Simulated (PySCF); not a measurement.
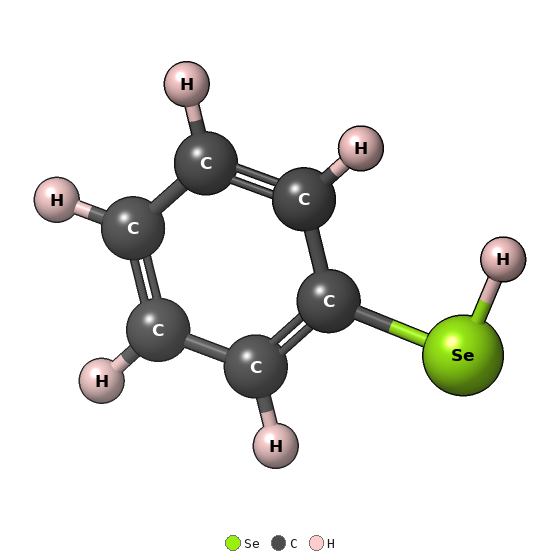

The geometry was computed by an optimisation with GFN2-xTB. No frequency run is at hand to confirm it as a minimum. Level of theory: B3LYP/def2-SVPD, gas phase (PySCF 2.14.0). Excitations: vertical, linear response.

Q: Give the HOMO energy (Kohn–Sham orbital) at this level.

A: −6.06 eV.

Q: Give the brightest of the 8 lowest singlets at this level.

A: 4.99 eV.

Q: Give the lowest vertical singlet excitation at this level.

A: 4.44 eV.

Q: Give the dipole moment at this level.

A: 1.02 D.

The geometry is semi-empirical. Around Se such bond lengths and angles can be off by a tenth of an ångström or more and by several degrees, and values that hang on the shape move with them.

Time and hardware: the TDDFT B3LYP/def2-SVPD run behind this (13 atoms in its input) needed 40 s on one thread (processor not recorded).
